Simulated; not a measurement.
# Y₂C: phonon dispersion

A single layer of Y₂C with a hexagonal cell, 2.7 Å from its lowest to its highest nuclei, with a = 3.501 Å in the plane. The plot shows phonons computed with PBEsol by density-functional perturbation theory on 6 × 6 × 1 wavevectors (a plane-wave cutoff of 420 eV and 18 × 18 × 1 k-points). The density of states is smoothed a little.

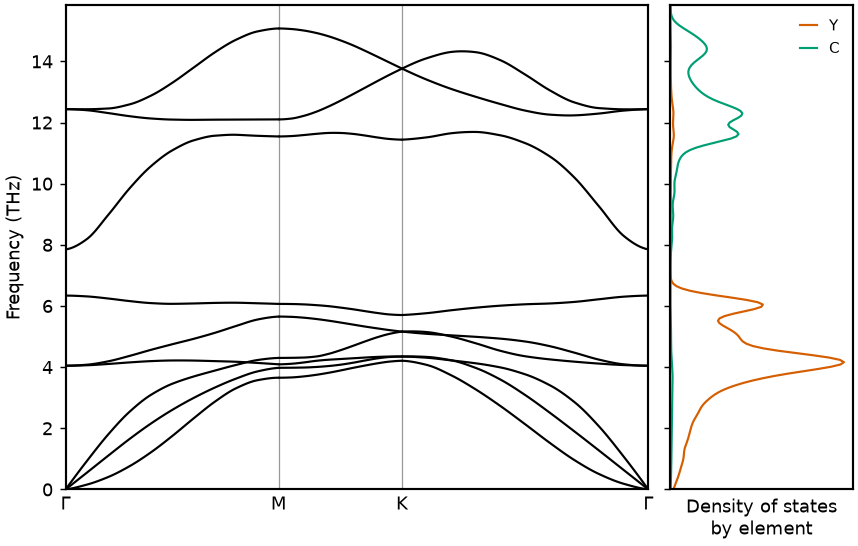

With three atoms in the primitive cell there are nine branches, three of them acoustic. The top of the dispersion is 15.08 THz, reached at M. A gap from 6.34 to 7.85 THz parts the lower 6 branches from the upper 3. Under the gap Y carries nearly 100 % of the kinetic energy, over it C carries about 95 %. The density of states peaks near 4.17 THz; half of all modes lie below 5.10 THz. With these modes the heat capacity at 300 K is 88 % of the Dulong–Petit value.

| point | frequencies (THz) |
| --- | --- |
| Γ | 0.00 (3×), 4.05 (2×), 6.34, 7.85, 12.44 (2×) |
| M | 3.65, 3.98, 4.09, 4.30, 5.65, 6.07, 11.55, 12.10, 15.08 |
| K | 4.21, 4.35 (2×), 5.16 (2×), 5.71, 11.44, 13.76 (2×) |

Measured cost: 14 min on 8 threads of Arm Neoverse V1, shared host (DFPT phonons, PBEsol, Y2C, 3 atoms, k-mesh 18×18×1, cutoff 420 eV, q-mesh 6×6×1).
